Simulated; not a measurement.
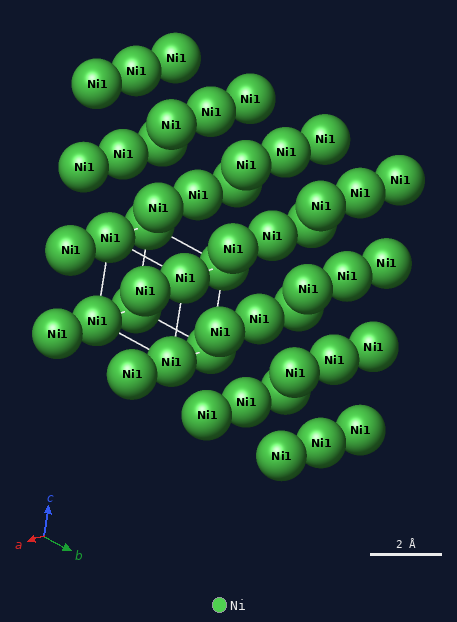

**Figure 1.** The structure as given in the input (spheres-only view of the cell of the calculation, repeated 2 × 3 × 3, seen slightly off an axis; atoms are numbered from 1 in the order of the input). An atom can appear more than once, as a periodic image.

Run report: Ni, geometry relaxation (part 1 of 2)

System: Ni (Im-3m, 1 atom in the cell).
Method: DFT, PBE, PAW with the program's default frozen-core files, scalar-relativistic, spin-polarised.

The structure was built on a prototype by a generator; it need not be a known phase. It belongs to a series of runs on one base structure; here: bulk cell relaxed. Figures and captions count atoms from 1; the log counts them from 0 in places.

The program's output
```
Engine: dft, aarch64-unknown-linux-gnu
Pseudopotentials: kind: paw
Pseudopotential: Ni, paw, valence charge 18, recommended cutoff 420 eV (normal), Ni.paw
Functional definition: PBE
  parameter kappa = 0.804
  parameter beta = 0.06672455060314922
  exchange = pbe_x(kappa = kappa, mu = beta*pi^2/3)
  correlation = pbe_c(beta = beta)
Crystal: 1 atoms, lattice volume = 10.898 Å³
Basis set: ecut = 420 eV, 201 PW (Γ), exchange–correlation on 36×36×36 points (8 copies of the dense FFT grid, shifted against one another)
Bands: 14, of which v1, the nominal top of the filled ones, is band 9 counted from 1 (8 counted from 0)
Symmetry: 48 space group operations
Space group: Im-3m (ITA 229), of the structure as read, at distance tolerance 2.2e-5 Å
Magnetic group: BNS 229.140 (UNI 1642), of the structure as read, at distance tolerance 2.2e-5 Å
k-points: 328 of 10648
Non-local potential: Ni, projectors of the file, l = 0: 3, l = 1: 2, l = 2: 3, l = 3: 1
PAW form: soft (Blöchl's): semilocal exchange-correlation on the pseudo side does not see the compensation charge
PAW one-centre angular grid: Ni, 590 points (default); XC on 64 Gauss nodes
Initial density: superposition of atomic densities (chi_scale 0.1, normalization cell)
Starting moments: Σ|m| = 1 μB on 1 of 1 site
Initial wavefunctions: pseudopotential atomic-orbital guess
Functional: x = pbe(κ = 0.804, μ = 0.2195149727645171), c = pbe(β = 0.06672455060314922)
SCF iter   1: F=—  HF=-5838.815704 eV  |F-HF|=—  |Δ(HF+E_count)|=         —  Δρ=5.31e-2 (↑3.81e-2 ↓5.31e-2)  dr2=5.65e-1  dr2_m=8.95e-3  M=0.885 μB ∫|m|=0.933 μB  β_m=0.30  ethr=3.10e-3  ⟨swp⟩=5.1  Hψ=47578  notcnv=0
Mixer restart at iter 1: flushing history
preconditioner: auto → none  [metal: Δε(μ)=0.008 eV  Ē_g=16.163 eV  σ=0.100 eV  W_gap=0.02  n_scr=0 (ndim 8)  ℏωp=35.6 eV  f_vac=0.000  D(μ)=2.30/eV (n_scr^D=42)]
SCF iter   2: F=—  HF=-5838.748784 eV  |F-HF|=—  |Δ(HF+E_count)|=   6.69e-2  Δρ=3.82e-2 (↑3.26e-2 ↓3.82e-2)  dr2=2.42e-1  dr2_m=6.20e-3  M=0.811 μB ∫|m|=0.872 μB  β_m=0.24  ethr=3.10e-3  ⟨swp⟩=2.5  Hψ=18856  notcnv=0  defer=148
SCF iter   3: F=—  HF=-5838.924435 eV  |F-HF|=—  |Δ(HF+E_count)|=         —  Δρ=3.66e-2 (↑1.53e-2 ↓3.66e-2)  dr2=3.11e-2  dr2_m=5.92e-2  M=0.701 μB ∫|m|=0.750 μB  β_m=0.24  ethr=1.34e-3  ⟨swp⟩=2.6  Hψ=15590  notcnv=0  defer=148
Mixer restart at iter 3: flushing history
SCF iter   4: F=—  HF=-5839.156789 eV  |F-HF|=—  |Δ(HF+E_count)|=   2.32e-1  Δρ=3.11e-2 (↑1.47e-2 ↓3.11e-2)  dr2=1.76e-2  dr2_m=4.91e-2  M=0.677 μB ∫|m|=0.728 μB  β_m=0.50  ethr=1.73e-4  ⟨swp⟩=2.4  Hψ=15626  notcnv=0  defer=147
SCF iter   5: F=—  HF=-5839.630028 eV  |F-HF|=—  |Δ(HF+E_count)|=   4.73e-1  Δρ=2.81e-2 (↑6.41e-3 ↓2.81e-2)  dr2=6.77e-2  dr2_m=1.46e-2  M=0.568 μB ∫|m|=0.632 μB  β_m=0.27  ethr=9.78e-5  ⟨swp⟩=2.2  Hψ=17145  notcnv=0  defer=148
SCF iter   6: F=—  HF=-5839.644796 eV  |F-HF|=—  |Δ(HF+E_count)|=   1.48e-2  Δρ=1.42e-2 (↑1.42e-2 ↓6.01e-3)  dr2=1.79e-2  dr2_m=1.79e-3  M=0.530 μB ∫|m|=0.599 μB  β_m=0.42  ethr=9.78e-5  ⟨swp⟩=2.1  Hψ=21515  notcnv=0  defer=214
SCF iter   7: F=—  HF=-5839.640218 eV  |F-HF|=—  |Δ(HF+E_count)|=   4.58e-3  Δρ=7.48e-3 (↑7.48e-3 ↓5.84e-3)  dr2=9.21e-3  dr2_m=9.85e-5  M=0.522 μB ∫|m|=0.588 μB  β_m=0.71  ethr=9.78e-5  ⟨swp⟩=2.0  Hψ=13011  notcnv=0  defer=215
SCF iter   8: F=—  HF=-5839.647477 eV  |F-HF|=—  |Δ(HF+E_count)|=   7.26e-3  Δρ=4.73e-3 (↑3.92e-3 ↓4.73e-3)  dr2=4.44e-3  dr2_m=3.60e-5  M=0.527 μB ∫|m|=0.590 μB  β_m=0.86  ethr=5.12e-5  ⟨swp⟩=2.5  Hψ=13100  notcnv=0  defer=226
SCF iter   9: F=—  HF=-5839.648599 eV  |F-HF|=—  |Δ(HF+E_count)|=   1.12e-3  Δρ=7.28e-4 (↑1.54e-4 ↓7.28e-4)  dr2=4.03e-5  dr2_m=1.08e-5  M=0.532 μB ∫|m|=0.594 μB  β_m=0.81  ethr=2.47e-5  ⟨swp⟩=2.3  Hψ=12283  notcnv=0  defer=226
SCF iter  10: F=—  HF=-5839.648609 eV  |F-HF|=—  |Δ(HF+E_count)|=   9.91e-6  Δρ=5.20e-5 (↑5.20e-5 ↓1.05e-5)  dr2=1.72e-7  dr2_m=7.35e-8  M=0.533 μB ∫|m|=0.595 μB  β_m=0.79  ethr=2.24e-7  ⟨swp⟩=2.2  Hψ=14253  notcnv=0  defer=226
SCF iter  11: F=—  HF=-5839.648609 eV  |F-HF|=—  |Δ(HF+E_count)|=   4.58e-8  Δρ=6.60e-6 (↑6.60e-6 ↓4.50e-6)  dr2=2.91e-9  dr2_m=1.69e-9  M=0.533 μB ∫|m|=0.595 μB  β_m=0.90  ethr=9.54e-10  ⟨swp⟩=2.3  Hψ=13606  notcnv=0  defer=226
SCF iter  12: F=-5839.648609 eV  HF=-5839.648609 eV  |F-HF|=2.76e-9  |Δ(HF+E_count)|=   3.00e-9  Δρ=4.74e-6 (↑2.60e-6 ↓4.74e-6)  dr2=3.59e-9  dr2_m=1.44e-10  M=0.533 μB ∫|m|=0.595 μB  ethr=1.62e-11  ⟨swp⟩=1.8  Hψ=26723  notcnv=0
SCF 1 converged in 12 iterations: F = -5839.648609 eV  dr2 = 3.59e-9
  greatest PAW one-centre occupation: 1.001 electrons in one spin orbital (limit 2), on the Ni atom at site 0 (counted from 0), in its partial waves of l = 1
relax step   1: F+E_penalty+E_count = -5839.64860922 eV  Δ(F+E_penalty+E_count) = +0.000e0 eV  max|allowed force component| = 0.000e0 eV/Å  Δτ_max = 0.0000 Å  P = +1.858 GPa  Ω = 10.898 Å³  (12 SCF iters, dr2 threshold 1.00e-7 eV, accepted)
Crystal: 1 atoms, lattice volume = 10.949 Å³
Initial density: handed on by an earlier stage of this run
Starting moments: Σ|m| = 1 μB on 1 of 1 site; this step starts from the density that it was given
Initial wavefunctions: those handed on with the density
iter 1 solved again at ethr=9.34e-7 eV; its pass at ethr=3.10e-3 eV (dr2=1.68e-4 eV) is discarded
SCF iter   1: F=—  HF=-5839.649057 eV  |F-HF|=—  |Δ(HF+E_count)|=         —  Δρ=1.22e-3 (↑1.22e-3 ↓3.99e-4)  dr2=1.57e-4  dr2_m=2.21e-5  M=0.535 μB ∫|m|=0.597 μB  β_m=0.65  ethr=9.34e-7  ⟨swp⟩=2.2  Hψ=54808  notcnv=0
preconditioner: auto → none  [metal: Δε(μ)=0.010 eV  Ē_g=16.855 eV  σ=0.100 eV  W_gap=0.02  n_scr=0 (ndim 8)  ℏωp=35.5 eV  f_vac=0.000  D(μ)=1.72/eV (n_scr^D=18)]
SCF iter   2: F=—  HF=-5839.649136 eV  |F-HF|=—  |Δ(HF+E_count)|=   7.98e-5  Δρ=1.47e-3 (↑1.19e-3 ↓1.47e-3)  dr2=4.01e-4  dr2_m=2.71e-6  M=0.535 μB ∫|m|=0.597 μB  β_m=0.27  ethr=8.73e-7  ⟨swp⟩=2.0  Hψ=14552  notcnv=0  recentre
SCF iter   3: F=—  HF=-5839.649009 eV  |F-HF|=—  |Δ(HF+E_count)|=   1.27e-4  Δρ=3.50e-4 (↑3.50e-4 ↓2.27e-4)  dr2=1.91e-6  dr2_m=8.14e-6  M=0.535 μB ∫|m|=0.597 μB  β_m=0.55  ethr=8.73e-7  ⟨swp⟩=2.3  Hψ=13700  notcnv=0
SCF iter   4: F=—  HF=-5839.649028 eV  |F-HF|=—  |Δ(HF+E_count)|=   1.90e-5  Δρ=2.85e-4 (↑4.90e-5 ↓2.85e-4)  dr2=4.88e-6  dr2_m=2.43e-6  M=0.536 μB ∫|m|=0.599 μB  β_m=0.77  ethr=1.06e-8  ⟨swp⟩=2.4  Hψ=14331  notcnv=0
SCF iter   5: F=—  HF=-5839.649033 eV  |F-HF|=—  |Δ(HF+E_count)|=   5.07e-6  Δρ=2.06e-4 (↑4.22e-5 ↓2.06e-4)  dr2=3.75e-6  dr2_m=7.71e-7  M=0.536 μB ∫|m|=0.599 μB  β_m=0.89  ethr=1.06e-8  ⟨swp⟩=1.6  Hψ=10566  notcnv=0
SCF iter   6: F=—  HF=-5839.649036 eV  |F-HF|=—  |Δ(HF+E_count)|=   2.50e-6  Δρ=3.00e-5 (↑2.89e-5 ↓3.00e-5)  dr2=1.35e-9  dr2_m=8.45e-8  M=0.537 μB ∫|m|=0.600 μB  β_m=0.94  ethr=1.06e-8  ⟨swp⟩=2.3  Hψ=14587  notcnv=0
SCF iter   7: F=—  HF=-5839.649036 eV  |F-HF|=—  |Δ(HF+E_count)|=   4.50e-8  Δρ=1.95e-5 (↑9.46e-6 ↓1.95e-5)  dr2=5.28e-8  dr2_m=3.19e-9  M=0.537 μB ∫|m|=0.600 μB  β_m=0.97  ethr=7.50e-12  ⟨swp⟩=3.1  Hψ=19227  notcnv=0
SCF iter   8: F=-5839.649036 eV  HF=-5839.649036 eV  |F-HF|=1.53e-8  |Δ(HF+E_count)|=   6.44e-8  Δρ=1.05e-5 (↑6.57e-6 ↓1.05e-5)  dr2=1.90e-8  dr2_m=4.60e-10  M=0.537 μB ∫|m|=0.600 μB  ethr=7.50e-12  ⟨swp⟩=1.9  Hψ=30470  notcnv=0
SCF 2 converged in 8 iterations: F = -5839.649036 eV  dr2 = 1.90e-8
relax step   2: F+E_penalty+E_count = -5839.64903590 eV  Δ(F+E_penalty+E_count) = -4.267e-4 eV  max|allowed force component| = 0.000e0 eV/Å  Δτ_max = 0.0000 Å  P = +0.950 GPa  Ω = 10.949 Å³  energy of the carried Pulay correction = -2.123e-5 eV  (8 SCF iters, dr2 threshold 1.00e-7 eV, accepted)
Crystal: 1 atoms, lattice volume = 11.003 Å³
iter 1 solved again at ethr=1.05e-6 eV; its pass at ethr=3.10e-3 eV (dr2=1.90e-4 eV) is discarded
SCF iter   1: F=—  HF=-5839.649199 eV  |F-HF|=—  |Δ(HF+E_count)|=         —  Δρ=1.26e-3 (↑1.26e-3 ↓4.24e-4)  dr2=1.72e-4  dr2_m=2.30e-5  M=0.539 μB ∫|m|=0.602 μB  β_m=0.65  ethr=1.05e-6  ⟨swp⟩=2.2  Hψ=54925  notcnv=0
preconditioner: auto → none  [metal: Δε(μ)=0.009 eV  Ē_g=16.796 eV  σ=0.100 eV  W_gap=0.02  n_scr=0 (ndim 8)  ℏωp=35.4 eV  f_vac=0.000  D(μ)=1.73/eV (n_scr^D=18)]
SCF iter   2: F=—  HF=-5839.649285 eV  |F-HF|=—  |Δ(HF+E_count)|=   8.61e-5  Δρ=1.53e-3 (↑1.23e-3 ↓1.53e-3)  dr2=4.36e-4  dr2_m=2.92e-6  M=0.539 μB ∫|m|=0.603 μB  β_m=0.27  ethr=9.54e-7  ⟨swp⟩=2.0  Hψ=14560  notcnv=0  recentre
SCF iter   3: F=—  HF=-5839.649147 eV  |F-HF|=—  |Δ(HF+E_count)|=   1.38e-4  Δρ=3.58e-4 (↑3.58e-4 ↓2.31e-4)  dr2=2.04e-6  dr2_m=8.50e-6  M=0.539 μB ∫|m|=0.603 μB  β_m=0.55  ethr=9.54e-7  ⟨swp⟩=2.3  Hψ=13620  notcnv=0
SCF iter   4: F=—  HF=-5839.649167 eV  |F-HF|=—  |Δ(HF+E_count)|=   2.00e-5  Δρ=2.89e-4 (↑4.96e-5 ↓2.89e-4)  dr2=5.11e-6  dr2_m=2.51e-6  M=0.540 μB ∫|m|=0.604 μB  β_m=0.77  ethr=1.13e-8  ⟨swp⟩=2.4  Hψ=14576  notcnv=0
SCF iter   5: F=—  HF=-5839.649173 eV  |F-HF|=—  |Δ(HF+E_count)|=   5.72e-6  Δρ=2.04e-4 (↑4.43e-5 ↓2.04e-4)  dr2=3.80e-6  dr2_m=7.31e-7  M=0.541 μB ∫|m|=0.604 μB  β_m=0.89  ethr=1.13e-8  ⟨swp⟩=1.7  Hψ=10556  notcnv=0
SCF iter   6: F=—  HF=-5839.649175 eV  |F-HF|=—  |Δ(HF+E_count)|=   2.46e-6  Δρ=2.72e-5 (↑2.67e-5 ↓2.72e-5)  dr2=1.17e-9  dr2_m=7.10e-8  M=0.541 μB ∫|m|=0.605 μB  β_m=0.94  ethr=1.13e-8  ⟨swp⟩=2.2  Hψ=14290  notcnv=0
SCF iter   7: F=—  HF=-5839.649175 eV  |F-HF|=—  |Δ(HF+E_count)|=   3.28e-8  Δρ=1.77e-5 (↑8.46e-6 ↓1.77e-5)  dr2=4.29e-8  dr2_m=2.68e-9  M=0.542 μB ∫|m|=0.605 μB  β_m=0.97  ethr=6.48e-12  ⟨swp⟩=3.1  Hψ=19391  notcnv=0
SCF iter   8: F=-5839.649175 eV  HF=-5839.649175 eV  |F-HF|=1.20e-8  |Δ(HF+E_count)|=   5.24e-8  Δρ=9.31e-6 (↑5.76e-6 ↓9.31e-6)  dr2=1.49e-8  dr2_m=3.76e-10  M=0.542 μB ∫|m|=0.605 μB  ethr=6.48e-12  ⟨swp⟩=1.9  Hψ=30031  notcnv=0
SCF 3 converged in 8 iterations: F = -5839.649175 eV  dr2 = 1.49e-8
relax step   3: F+E_penalty+E_count = -5839.64917522 eV  Δ(F+E_penalty+E_count) = -1.393e-4 eV  max|allowed force component| = 0.000e0 eV/Å  Δτ_max = 0.0000 Å  P = +0.016 GPa  Ω = 11.003 Å³  energy of the carried Pulay correction = -4.352e-5 eV  (8 SCF iters, dr2 threshold 1.00e-7 eV, accepted)
Initial wavefunctions: pseudopotential atomic-orbital guess (no wavefunctions were taken with the density)
iter 1 solved again at ethr=2.57e-7 eV; its pass at ethr=3.10e-3 eV (dr2=4.63e-5 eV) is discarded
```

Timing: the run behind this took 18 s (wall time) on 2 threads of Arm Neoverse V1, with a peak memory of 0.38 GiB. Launch command: `dft run input.yaml --threads 2 --pin off --max-ram 6144MiB --backend cpu --events-out ev --progress --plain --runs-dir out`. The host was shared with other jobs. The program was a development build.
